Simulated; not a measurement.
**BW: one candidate of a structure search**

The task: take a trial cell of BW to zero force and stress.

Computed with an electronic-structure code (DFT PBE, scalar-relativistic, plane waves, PAW, unless a step's input says otherwise).

## Step 1: The structure to begin with

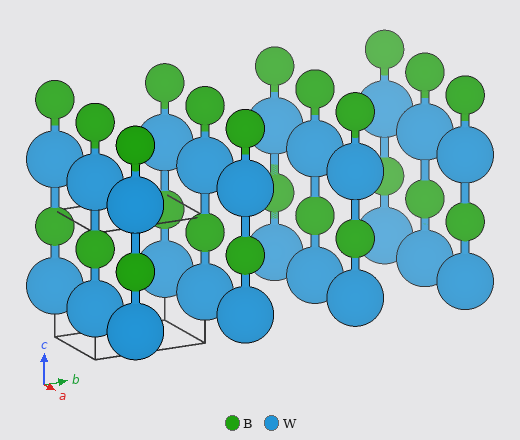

The starting structure, seen slightly off an axis (boron green, tungsten blue). 2×3×2 cells are drawn. Atoms on the faces are drawn again on the opposite ones.

As a file:

```
CELL_PARAMETERS angstrom
3.45817 0.00000 0.00000
-1.72908 2.99486 0.00000
0.00000 0.00000 2.84738
ATOMIC_POSITIONS crystal
B 0.00000 0.00000 0.87535
W 0.00000 0.00000 0.40417
```

A structure generator made this guess: random cell by space group and Wyckoff sites (P6mm, No. 183). Its size is a rough estimate.

## Step 2: Probe: one point on a coarse mesh

input.yaml reads:

```yaml
crystal:
  lattice:
    - [3.45816804, 0.0, 0.0]
    - [-1.72908402, 2.99486137, 0.0]
    - [0.0, 0.0, 2.84738085]
  atoms:
    - { symbol: B, position: [0.0, 0.0, 0.87535129] }
    - { symbol: W, position: [0.0, 0.0, 0.40417023] }
basis:
  ecutwfc: 420
kpoints:
  mp_grid: { grid: [6, 6, 6] }
hamiltonian:
  xc: pbe
scf:
  occupations: { method: gaussian, width: 0.1 }
  lower_state_search: "off"
output:
  forces: true
  stress: true
  eigenvalues: true
```

Launch:

```console
$ dft run input.yaml --threads 1 --pin off --max-ram 2560MiB --backend cpu --events-out ev --progress --plain --runs-dir out
```

Standard output, shortened:

```text
Warning: RAYON_NUM_THREADS=1 ignored (pool sized by the plan → 1); use --threads N
[...]
Pseudopotentials: kind: paw
Pseudopotential: B, paw, valence charge 3, recommended cutoff 420 eV (normal), B.paw
Pseudopotential: W, paw, valence charge 14, recommended cutoff 420 eV (normal), W.paw
Functional definition: PBE
[...]
Crystal: 2 atoms, lattice volume = 29.490 Å³
Basis set: ecut = 420 eV, 579 PW (Γ), exchange–correlation on 48×48×40 points (8 copies of the dense FFT grid, shifted against one another)
Bands: 13, of which v1, the nominal top of the filled ones, is band 9 counted from 1 (8 counted from 0)
Symmetry: 12 space group operations
Space group: P6mm (ITA 183), of the structure as read, at distance tolerance 3.1e-5 Å
[...]
SCF converged after 7 iterations
Free energy (F): -10520.564021 eV
[...]
E sigma→0 (E₀):  -10520.556319 eV
Entropy (-TS):   -0.015404 eV (-7.702 meV/atom)
Fermi energy:    12.648498 eV
[...]
--- Forces (eV/Å), atoms counted from 1 ---
  atom   1  B      0.00000000     0.00000000    18.68150707
  atom   2  W     -0.00000000     0.00000000   -18.68146438
[...]
--- Stress (GPa, compression-positive) ---
      -24.464938      -0.000000       0.000000
        0.000000     -24.464938      -0.000000
        0.000000       0.000000     528.391413
  P = ⅓ Tr σ = 159.8205 GPa (1598.205 kbar)
--- Band table (eV; the first three rows and the last of 28) ---
  k-point 0: bands = ["-61.2316", "-28.2914", "-25.2100", "-25.2100", "3.6151", "8.2691", "12.2541", "12.2541", "12.8588", "12.8588", "15.3144", "15.3144", "23.1152"]
[...]
```

It took 1.4 s on 1 thread of Intel Xeon Platinum 8259CL at 2.50GHz (Skylake/Cascade Lake), shared host; peak memory 0.35 GiB.

Read-out: pressure 159.8 GPa, largest force 18.68 eV/Å, gap on this mesh none (metal). A cheap, loose relaxation comes first.

## Step 3: Rough relaxation on the coarse mesh

input.yaml: that of step 2 with these lines changed.

```diff
@@ -21 +21,6 @@
   eigenvalues: true
+relax:
+  adjacent_minimum: "off"
+  f_tol: 0.04
+  max_steps: 70
+  cell: { stress_tol: 0.4 }
```

Launch:

```console
$ dft run input.yaml --threads 1 --pin off --max-ram 2560MiB --backend cpu --events-out ev --progress --plain --runs-dir out
```

Standard output:

```text
Warning: RAYON_NUM_THREADS=1 ignored (pool sized by the plan → 1); use --threads N
Engine: dft, x86_64-unknown-linux-gnu
Pseudopotentials: kind: paw
Pseudopotential: B, paw, valence charge 3, recommended cutoff 420 eV (normal), B.paw
Pseudopotential: W, paw, valence charge 14, recommended cutoff 420 eV (normal), W.paw
Functional definition: PBE
  parameter kappa = 0.804
  parameter beta = 0.06672455060314922
  exchange = pbe_x(kappa = kappa, mu = beta*pi^2/3)
  correlation = pbe_c(beta = beta)
Crystal: 2 atoms, lattice volume = 29.490 Å³
Basis set: ecut = 420 eV, 579 PW (Γ), exchange–correlation on 48×48×40 points (8 copies of the dense FFT grid, shifted against one another)
Bands: 13, of which v1, the nominal top of the filled ones, is band 9 counted from 1 (8 counted from 0)
Symmetry: 12 space group operations
Space group: P6mm (ITA 183), of the structure as read, at distance tolerance 3.1e-5 Å
k-points: 28 of 216 (time reversal used)
Non-local potential: B, projectors of the file, l = 0: 2, l = 1: 2, l = 2: 1
Non-local potential: W, projectors of the file, l = 0: 3, l = 1: 2, l = 2: 2, l = 3: 1
PAW form: soft (Blöchl's): semilocal exchange-correlation on the pseudo side does not see the compensation charge
PAW one-centre angular grid: B, 110 points (default); XC on 64 Gauss nodes
PAW one-centre angular grid: W, 590 points (default); XC on 64 Gauss nodes
Initial density: superposition of atomic densities (neutral atoms: chi_scale 0, normalization atom), corrected by the library's trained network
Initial wavefunctions: pseudopotential atomic-orbital guess
Functional: x = pbe(κ = 0.804, μ = 0.2195149727645171), c = pbe(β = 0.06672455060314922)
SCF iter   1: F=—  HF=-10520.609536 eV  |F-HF|=—  |Δ(HF+E_count)|=         —  Δρ=3.90e-2  dr2=2.52e-1  ethr=1.77e-3  ⟨swp⟩=5.2  Hψ=2093  notcnv=0
preconditioner: auto → none  [metal: Δε(μ)=0.047 eV  Ē_g=9.187 eV  σ=0.100 eV  W_gap=0.25  n_scr=8 (ndim 8)  ℏωp=20.5 eV  f_vac=0.000  D(μ)=2.55/eV (n_scr^D=26)  sad-step TF]
SCF iter   2: F=—  HF=-10520.568544 eV  |F-HF|=—  |Δ(HF+E_count)|=   4.10e-2  Δρ=2.03e-2  dr2=6.29e-2  ethr=1.48e-3  ⟨swp⟩=2.0  Hψ=679  notcnv=0  defer=4
SCF iter   3: F=—  HF=-10520.567436 eV  |F-HF|=—  |Δ(HF+E_count)|=   1.11e-3  Δρ=6.76e-3  dr2=1.46e-2  ethr=3.70e-4  ⟨swp⟩=2.0  Hψ=602  notcnv=0  defer=4
SCF iter   4: F=—  HF=-10520.564104 eV  |F-HF|=—  |Δ(HF+E_count)|=   3.33e-3  Δρ=1.41e-3  dr2=7.34e-4  ethr=8.57e-5  ⟨swp⟩=2.0  Hψ=519  notcnv=0  defer=4
SCF iter   5: F=—  HF=-10520.564017 eV  |F-HF|=—  |Δ(HF+E_count)|=   8.69e-5  Δρ=4.65e-4  dr2=4.26e-5  ethr=4.32e-6  ⟨swp⟩=2.1  Hψ=538  notcnv=0  defer=4
SCF iter   6: F=—  HF=-10520.564021 eV  |F-HF|=—  |Δ(HF+E_count)|=   4.02e-6  Δρ=1.05e-4  dr2=1.35e-6  ethr=2.51e-7  ⟨swp⟩=2.6  Hψ=580  notcnv=0  defer=4
SCF iter   7: F=-10520.564021 eV  HF=-10520.564021 eV  |F-HF|=6.70e-8  |Δ(HF+E_count)|=   9.38e-8  Δρ=2.31e-5  dr2=5.70e-8  ethr=5.88e-10  ⟨swp⟩=5.4  Hψ=1913  notcnv=0
SCF 1 converged in 7 iterations: F = -10520.564021 eV  dr2 = 5.70e-8
relax step   1: F+E_penalty+E_count = -10520.56402123 eV  Δ(F+E_penalty+E_count) = +0.000e0 eV  max|allowed force component| = 1.868e1 eV/Å  Δτ_max = 0.0000 Å  P = +159.821 GPa  Ω = 29.490 Å³  (7 SCF iters, dr2 threshold 1.00e-7 eV, accepted)
Crystal: 2 atoms, lattice volume = 30.724 Å³
Basis set: ecut = 420 eV, 573 PW (Γ), exchange–correlation on 48×48×40 points (8 copies of the dense FFT grid, shifted against one another)
Initial density: handed on by an earlier stage of this run
Initial wavefunctions: those handed on with the density
SCF iter   1: F=—  HF=-10525.349787 eV  |F-HF|=—  |Δ(HF+E_count)|=         —  Δρ=3.75e-2  dr2=5.36e-1  ethr=3.10e-3  ⟨swp⟩=7.1  Hψ=2284  notcnv=0
preconditioner: auto → none  [metal: Δε(μ)=0.071 eV  Ē_g=8.379 eV  σ=0.100 eV  W_gap=0.36  n_scr=8 (ndim 8)  ℏωp=20.1 eV  f_vac=0.000  D(μ)=2.47/eV (n_scr^D=26)]
SCF iter   2: F=—  HF=-10525.182721 eV  |F-HF|=—  |Δ(HF+E_count)|=   1.67e-1  Δρ=1.49e-2  dr2=7.95e-2  ethr=3.10e-3  ⟨swp⟩=2.1  Hψ=828  notcnv=0  defer=7
SCF iter   3: F=—  HF=-10525.163037 eV  |F-HF|=—  |Δ(HF+E_count)|=   1.97e-2  Δρ=5.96e-3  dr2=5.48e-3  ethr=4.68e-4  ⟨swp⟩=2.2  Hψ=603  notcnv=0  defer=7
SCF iter   4: F=—  HF=-10525.161563 eV  |F-HF|=—  |Δ(HF+E_count)|=   1.47e-3  Δρ=2.14e-3  dr2=5.85e-4  ethr=3.22e-5  ⟨swp⟩=2.1  Hψ=515  notcnv=0  defer=7
SCF iter   5: F=—  HF=-10525.161500 eV  |F-HF|=—  |Δ(HF+E_count)|=   6.22e-5  Δρ=5.22e-4  dr2=9.14e-5  ethr=3.44e-6  ⟨swp⟩=2.1  Hψ=572  notcnv=0  defer=7
SCF iter   6: F=—  HF=-10525.161489 eV  |F-HF|=—  |Δ(HF+E_count)|=   1.17e-5  Δρ=1.00e-4  dr2=3.08e-6  ethr=5.38e-7  ⟨swp⟩=2.2  Hψ=481  notcnv=0  defer=7
SCF iter   7: F=-10525.161488 eV  HF=-10525.161488 eV  |F-HF|=7.34e-8  |Δ(HF+E_count)|=   5.51e-7  Δρ=2.40e-5  dr2=1.60e-7  ethr=1.18e-9  ⟨swp⟩=5.8  Hψ=1994  notcnv=0
SCF 2 converged in 7 iterations: F = -10525.161488 eV  dr2 = 1.60e-7
relax step   2: F+E_penalty+E_count = -10525.16148812 eV  Δ(F+E_penalty+E_count) = -4.597e0 eV  max|allowed force component| = 7.839e0 eV/Å  Δτ_max = 0.0205 Å  P = +110.435 GPa  Ω = 30.724 Å³  energy of the carried Pulay correction = -1.253e-3 eV  (7 SCF iters, dr2 threshold 2.00e-7 eV, accepted)
Crystal: 2 atoms, lattice volume = 31.781 Å³
Basis set: ecut = 420 eV, 611 PW (Γ), exchange–correlation on 48×48×40 points (8 copies of the dense FFT grid, shifted against one another)
iter 1 solved again at ethr=1.20e-3 eV; its pass at ethr=3.10e-3 eV (dr2=2.05e-1 eV) is discarded
SCF iter   1: F=—  HF=-10528.345211 eV  |F-HF|=—  |Δ(HF+E_count)|=         —  Δρ=2.38e-2  dr2=2.05e-1  ethr=1.20e-3  ⟨swp⟩=1.0  Hψ=2748  notcnv=0
preconditioner: auto → none  [metal: Δε(μ)=0.016 eV  Ē_g=7.888 eV  σ=0.100 eV  W_gap=0.09  n_scr=8 (ndim 8)  ℏωp=19.8 eV  f_vac=0.000  D(μ)=3.50/eV (n_scr^D=46)]
SCF iter   2: F=—  HF=-10528.270476 eV  |F-HF|=—  |Δ(HF+E_count)|=   7.47e-2  Δρ=7.02e-3  dr2=1.05e-2  ethr=1.20e-3  ⟨swp⟩=2.5  Hψ=631  notcnv=0
SCF iter   3: F=—  HF=-10528.268567 eV  |F-HF|=—  |Δ(HF+E_count)|=   1.91e-3  Δρ=3.22e-3  dr2=1.26e-3  ethr=6.15e-5  ⟨swp⟩=1.7  Hψ=642  notcnv=0
SCF iter   4: F=—  HF=-10528.268462 eV  |F-HF|=—  |Δ(HF+E_count)|=   1.05e-4  Δρ=1.26e-3  dr2=4.43e-4  ethr=7.39e-6  ⟨swp⟩=2.4  Hψ=578  notcnv=0
SCF iter   5: F=—  HF=-10528.268354 eV  |F-HF|=—  |Δ(HF+E_count)|=   1.08e-4  Δρ=2.56e-4  dr2=1.23e-5  ethr=2.60e-6  ⟨swp⟩=2.3  Hψ=484  notcnv=0
SCF iter   6: F=—  HF=-10528.268351 eV  |F-HF|=—  |Δ(HF+E_count)|=   3.32e-6  Δρ=3.70e-5  dr2=3.15e-7  ethr=7.26e-8  ⟨swp⟩=2.4  Hψ=592  notcnv=0
SCF iter   7: F=-10528.268351 eV  HF=-10528.268351 eV  |F-HF|=1.74e-8  |Δ(HF+E_count)|=   9.81e-8  Δρ=1.26e-5  dr2=2.67e-8  ethr=1.18e-9  ⟨swp⟩=6.3  Hψ=1631  notcnv=0
SCF 3 converged in 7 iterations: F = -10528.268351 eV  dr2 = 2.67e-8
relax step   3: F+E_penalty+E_count = -10528.26835070 eV  Δ(F+E_penalty+E_count) = -3.107e0 eV  max|allowed force component| = 2.135e0 eV/Å  Δτ_max = 0.0137 Å  P = +77.261 GPa  Ω = 31.781 Å³  energy of the carried Pulay correction = -2.287e-3 eV  (7 SCF iters, dr2 threshold 2.00e-7 eV, accepted)
[... from here on, the SCF cycles and remarks between the steps are left out ...]
relax step   4: F+E_penalty+E_count = -10530.85801017 eV  Δ(F+E_penalty+E_count) = -2.590e0 eV  max|allowed force component| = 1.500e0 eV/Å  Δτ_max = 0.0009 Å  P = +60.450 GPa  Ω = 29.972 Å³  energy of the carried Pulay correction = -4.956e-4 eV  (6 SCF iters, dr2 threshold 2.00e-7 eV, accepted)
relax step   5: F+E_penalty+E_count = -10532.47614821 eV  Δ(F+E_penalty+E_count) = -1.618e0 eV  max|allowed force component| = 4.955e-1 eV/Å  Δτ_max = 0.0035 Å  P = +40.323 GPa  Ω = 30.544 Å³  energy of the carried Pulay correction = -1.074e-3 eV  (6 SCF iters, dr2 threshold 2.00e-7 eV, accepted)
relax step   6: F+E_penalty+E_count = -10533.63198925 eV  Δ(F+E_penalty+E_count) = -1.156e0 eV  max|allowed force component| = 6.948e-2 eV/Å  Δτ_max = 0.0020 Å  P = +30.177 GPa  Ω = 30.980 Å³  energy of the carried Pulay correction = -1.507e-3 eV  (6 SCF iters, dr2 threshold 2.00e-7 eV, accepted)
relax step   7: F+E_penalty+E_count = -10534.61253567 eV  Δ(F+E_penalty+E_count) = -9.805e-1 eV  max|allowed force component| = 8.199e-2 eV/Å  Δτ_max = 0.0009 Å  P = +20.393 GPa  Ω = 31.242 Å³  energy of the carried Pulay correction = -1.764e-3 eV  (6 SCF iters, dr2 threshold 2.00e-7 eV, accepted)
relax step   8: F+E_penalty+E_count = -10535.42599085 eV  Δ(F+E_penalty+E_count) = -8.135e-1 eV  max|allowed force component| = 8.956e-2 eV/Å  Δτ_max = 0.0002 Å  P = +10.210 GPa  Ω = 31.036 Å³  energy of the carried Pulay correction = -1.563e-3 eV  (6 SCF iters, dr2 threshold 2.00e-7 eV, accepted)
relax step   9: F+E_penalty+E_count = -10536.23968243 eV  Δ(F+E_penalty+E_count) = -8.137e-1 eV  max|allowed force component| = 3.151e-2 eV/Å  Δτ_max = 0.0004 Å  P = +4.830 GPa  Ω = 29.456 Å³  energy of the carried Pulay correction = +3.522e-5 eV  (7 SCF iters, dr2 threshold 2.00e-7 eV, accepted)
relax step  10: F+E_penalty+E_count = -10536.85073091 eV  Δ(F+E_penalty+E_count) = -6.110e-1 eV  max|allowed force component| = 2.398e-3 eV/Å  Δτ_max = 0.0003 Å  P = +6.363 GPa  Ω = 27.148 Å³  energy of the carried Pulay correction = +2.528e-3 eV  (8 SCF iters, dr2 threshold 2.00e-7 eV, accepted)
relax step  11: F+E_penalty+E_count = -10536.90070611 eV  Δ(F+E_penalty+E_count) = -4.998e-2 eV  max|allowed force component| = 8.244e-3 eV/Å  Δτ_max = 0.0001 Å  P = -8.185 GPa  Ω = 28.009 Å³  energy of the carried Pulay correction = +1.575e-3 eV  (7 SCF iters, dr2 threshold 2.00e-7 eV, accepted)
relax step  12: F+E_penalty+E_count = -10536.92197237 eV  Δ(F+E_penalty+E_count) = -2.127e-2 eV  max|allowed force component| = 4.113e-3 eV/Å  Δτ_max = 0.0002 Å  P = +2.099 GPa  Ω = 26.753 Å³  energy of the carried Pulay correction = +2.976e-3 eV  (6 SCF iters, dr2 threshold 2.00e-7 eV, accepted)
relax step  13: F+E_penalty+E_count = -10536.92518509 eV  Δ(F+E_penalty+E_count) = -3.213e-3 eV  max|allowed force component| = 4.056e-4 eV/Å  Δτ_max = 0.0000 Å  P = -0.023 GPa  Ω = 27.088 Å³  energy of the carried Pulay correction = +2.595e-3 eV  (6 SCF iters, dr2 threshold 2.00e-7 eV, accepted)
relax step  14: F+E_penalty+E_count = -10537.34229380 eV  Δ(F+E_penalty+E_count) = -4.171e-1 eV  max|allowed force component| = 3.819e-4 eV/Å  Δτ_max = 0.0000 Å  P = +12.802 GPa  Ω = 27.088 Å³  stress off target by 3.61e1 GPa  SCF on the basis re-selected at this cell (its energy is not comparable with the rows above)  (7 SCF iters)
relax step  15: F+E_penalty+E_count = -10537.45854663 eV  Δ(F+E_penalty+E_count) = -1.163e-1 eV  max|allowed force component| = 8.386e-5 eV/Å  Δτ_max = 0.0000 Å  P = +4.014 GPa  Ω = 28.011 Å³  energy of the carried Pulay correction = -6.948e-4 eV  (6 SCF iters, dr2 threshold 2.00e-7 eV, accepted)
relax step  16: F+E_penalty+E_count = -10537.47567015 eV  Δ(F+E_penalty+E_count) = -1.712e-2 eV  max|allowed force component| = 2.031e-4 eV/Å  Δτ_max = 0.0000 Å  P = +0.563 GPa  Ω = 28.413 Å³  energy of the carried Pulay correction = -9.975e-4 eV  (6 SCF iters, dr2 threshold 2.00e-7 eV, accepted)
relax step  17: F+E_penalty+E_count = -10537.47621654 eV  Δ(F+E_penalty+E_count) = -5.464e-4 eV  max|allowed force component| = 1.975e-5 eV/Å  Δτ_max = 0.0000 Å  P = +0.034 GPa  Ω = 28.470 Å³  energy of the carried Pulay correction = -1.043e-3 eV  (6 SCF iters, dr2 threshold 2.00e-7 eV, accepted)
iter 1 solved again at ethr=3.24e-8 eV; its pass at ethr=3.10e-3 eV (dr2=5.51e-6 eV) is discarded
SCF iter   1: F=—  HF=-10537.477374 eV  |F-HF|=—  |Δ(HF+E_count)|=         —  Δρ=2.48e-4  dr2=1.41e-6  ethr=3.24e-8  ⟨swp⟩=3.0  Hψ=2893  notcnv=0
preconditioner: auto → none  [metal: Δε(μ)=0.028 eV  Ē_g=6.896 eV  σ=0.100 eV  W_gap=0.15  n_scr=2 (ndim 8)  ℏωp=20.9 eV  f_vac=0.000  D(μ)=3.32/eV (n_scr^D=36)]
SCF iter   2: F=—  HF=-10537.477403 eV  |F-HF|=—  |Δ(HF+E_count)|=   2.88e-5  Δρ=1.23e-4  dr2=2.93e-7  ethr=8.32e-9  ⟨swp⟩=1.5  Hψ=466  notcnv=0
SCF iter   3: F=—  HF=-10537.477410 eV  |F-HF|=—  |Δ(HF+E_count)|=   7.55e-6  Δρ=1.88e-5  dr2=5.41e-8  ethr=1.72e-9  ⟨swp⟩=2.9  Hψ=617  notcnv=0
iter 4 did not close the SCF: its close was put off for the readings that it lacked (scf_convergence_deferred on its scf_iter line)
SCF iter   4: F=-10537.477410 eV  HF=-10537.477410 eV  |F-HF|=2.82e-9  |Δ(HF+E_count)|=   1.42e-7  Δρ=3.07e-6  dr2=5.02e-10  ethr=3.18e-10  ⟨swp⟩=1.0  Hψ=365  notcnv=0
iter 5 did not close the SCF: its close was put off for the readings that it lacked (scf_convergence_deferred on its scf_iter line)
SCF iter   5: F=-10537.477410 eV  HF=-10537.477410 eV  |F-HF|=3.46e-11  |Δ(HF+E_count)|=   2.87e-9  Δρ=4.44e-7  dr2=6.76e-11  ethr=2.95e-12  ⟨swp⟩=2.2  Hψ=530  notcnv=0
SCF iter   6: F=-10537.477410 eV  HF=-10537.477410 eV  |F-HF|=3.64e-11  |Δ(HF+E_count)|=  9.09e-12  Δρ=2.27e-7  dr2=4.68e-11  ethr=1.00e-12  ⟨swp⟩=2.2  Hψ=1162  notcnv=0
SCF 18 converged in 6 iterations: F = -10537.477410 eV  dr2 = 4.68e-11
relax step  18: F+E_penalty+E_count = -10537.47741032 eV  Δ(F+E_penalty+E_count) = -1.194e-3 eV  max|allowed force component| = 3.658e-5 eV/Å  Δτ_max = 0.0000 Å  P = +0.051 GPa  Ω = 28.470 Å³  stress off target by 2.09e-1 GPa  SCF on the basis re-selected at this cell (its energy is not comparable with the rows above)  (6 SCF iters)
basis re-selected at this cell: Δ(F+E_penalty+E_count) = -1.194e-3 eV, ΔP = +0.017 GPa vs the last step (what re-selecting the basis moved, of the pressure what is left beyond the Pulay correction that the steps carried, after the strain that the cell walked since its last selection, with what the two solves' SCF thresholds leave and, on support functions, any second-order correction that the steps lacked; it is no measure of the basis error at this ecutwfc). This SCF's stress stands 2.09e-1 GPa from its target on what of the cell is left free (relax.cell.stress_tol is 4.00e-1 GPa) and its largest allowed force component is 3.66e-5 eV/Å (relax.f_tol is 4.00e-2 eV/Å): within both
SCF converged after 6 iterations
Free energy (F): -10537.477410 eV
Harris-Foulkes:  -10537.477410 eV  (|F-HF|=3.64e-11)
Internal energy: -10537.460784 eV  (E = F + TS)
E sigma→0 (E₀):  -10537.469097 eV
Entropy (-TS):   -0.016626 eV (-8.313 meV/atom)
Fermi energy:    14.160903 eV
--- Per-component energies (eV) ---
  E_band       = -164.726962
  E_kinetic    = 488.216882
  E_local      = -1078.503091  (includes V_loc(G=0)·N_el)
  E_nonlocal   = 16.582381
  E_hartree    = 404.443650
  E_xc         = -295.468448
  E_vxc        = -272.209509  (∫ρ·V_xc dr)
  E_paw        = -8641.142301  (= ΣΔE_a)
  E_vpaw       = -127.700880  (= ΣTr[D̂ρ^β])
  E_aug_tail   = -0.000064  (compensation charges beyond the density's cutoff)
  E_ewald      = -1431.589793
  E_smearing   = -0.016626  (= −TS)
  E_closure    = 0.000000  (closes the sum)
  Σ components = -10537.477410   (vs F -10537.477410, Δ=0.00e0)
--- Forces (eV/Å), atoms counted from 1 ---
  atom   1  B     -0.00000000    -0.00000000    -0.00003769
  atom   2  W      0.00000000     0.00000000     0.00003547
  max |Σ_I F_I| component: 2.22e-6 eV/Å
--- Stress (GPa, compression-positive) ---
       -0.027807       0.000000      -0.000000
        0.000000      -0.027807       0.000000
       -0.000000       0.000000       0.209308
  P = ⅓ Tr σ = 0.0512 GPa (0.512 kbar)
--- Band table (eV; the first three rows and the last of 28) ---
  k-point 0: bands = ["-59.4836", "-23.8984", "-23.0708", "-23.0708", "3.8561", "8.5474", "12.2571", "14.0313", "14.0313", "17.5192", "17.5192", "19.3525", "20.8217"]
  k-point 1: bands = ["-59.4836", "-23.8988", "-23.0707", "-23.0707", "4.1296", "8.3879", "11.3911", "14.0357", "14.0357", "17.2677", "17.2677", "20.5745", "21.2797"]
  k-point 2: bands = ["-59.4837", "-23.8997", "-23.0705", "-23.0705", "4.9055", "7.6986", "10.2213", "14.0444", "14.0444", "16.8784", "16.8784", "22.1232", "22.1232"]
  k-point 27: bands = ["-59.3459", "-23.9828", "-23.9828", "-23.6759", "10.7646", "10.7646", "11.3055", "11.7447", "13.0784", "13.0784", "17.7898", "17.7898", "21.4468"]
--- Relaxed structure (16 steps of the walk, 16 accepted, 2 SCFs on fresh bases) ---
  F+E_penalty+E_count = -10537.47741032 eV   max|allowed force component| = 3.658e-5 eV/Å   (the final SCF, on the basis selected at the relaxed cell)
  cell:  # Å, volume = 28.4700 Å³
    - [2.733431353216911, 0.0, 7.913375717493235e-33]
    - [-1.3667156766084556, 2.36722099138672, -2.533154663070875e-33]
    - [6.515702599826813e-33, 1.3534319815758305e-33, 4.399870047671755]
  atoms:
    - { symbol: B, position: [-2.0823490213582598e-36, 1.999152487313276e-36, 0.8897609637326428] }
    - { symbol: W, position: [2.0823490213574045e-36, -1.9991524873133615e-36, 0.3897605562673577] }
```

It took 30 s on 1 thread of Intel Xeon Platinum 8259CL at 2.50GHz (Skylake/Cascade Lake), shared host; peak memory 0.35 GiB.

Step by step:

| step | energy from step 1 (eV/cell) | largest force component (eV/Å) | pressure (GPa) | volume (Å³) |
| --- | --- | --- | --- | --- |
| 1 | 0.0000 | 18.6815 | 159.82 | 29.49 |
| 2 | -4.5975 | 7.8395 | 110.44 | 30.72 |
| 3 | -7.7043 | 2.1352 | 77.26 | 31.78 |
| 4 | -10.2940 | 1.5000 | 60.45 | 29.97 |
| 5 | -11.9121 | 0.4955 | 40.32 | 30.54 |
| 6 | -13.0680 | 0.0695 | 30.18 | 30.98 |
| 7 | -14.0485 | 0.0820 | 20.39 | 31.24 |
| 8 | -14.8620 | 0.0896 | 10.21 | 31.04 |
| 9 | -15.6757 | 0.0315 | 4.83 | 29.46 |
| 10 | -16.2867 | 0.0024 | 6.36 | 27.15 |
| 11 | -16.3367 | 0.0082 | -8.18 | 28.01 |
| 12 | -16.3580 | 0.0041 | 2.10 | 26.75 |
| 13 | -16.3612 | 0.0004 | -0.02 | 27.09 |
| 14 | -16.7783 | 0.0004 | 12.80 | 27.09 |
| 15 | -16.8945 | 0.0001 | 4.01 | 28.01 |
| 16 | -16.9116 | 0.0002 | 0.56 | 28.41 |
| 17 | -16.9122 | 0.0000 | 0.03 | 28.47 |
| 18 | -16.9134 | 0.0000 | 0.05 | 28.47 |

Step 1 is the start. Steps 14, 18 each repeat the geometry before them on a plane-wave basis chosen anew, so the energy can jump there without any move.

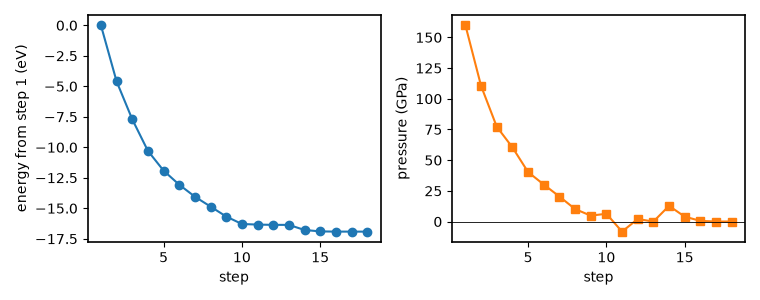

Energy and pressure along the relaxation.

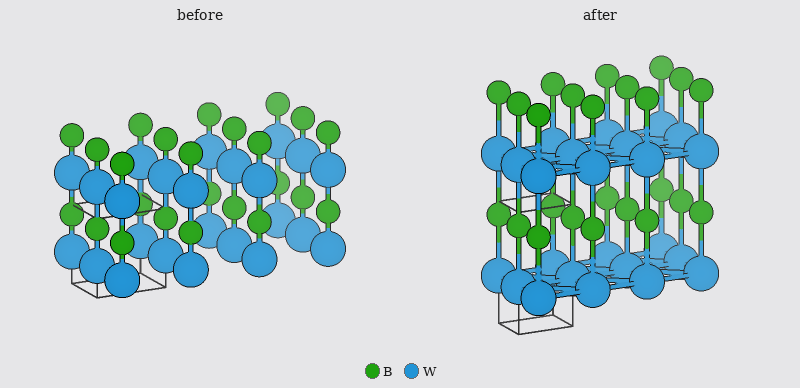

Before and after, at one scale.

|  | before | after | change |
| --- | --- | --- | --- |
| a (Å) | 3.458 | 2.733 | -21.0 % |
| b (Å) | 3.458 | 2.733 | -21.0 % |
| c (Å) | 2.847 | 4.400 | +54.5 % |
| volume (Å³/atom) | 14.74 | 14.23 | -3.5 % |
| shortest distance (Å) | 1.342 | 2.200 | +64.0 % |
| space group (0.01 Å) | P6mm | P6/mmm | changed |

(Part 1 of 2 ends here.)
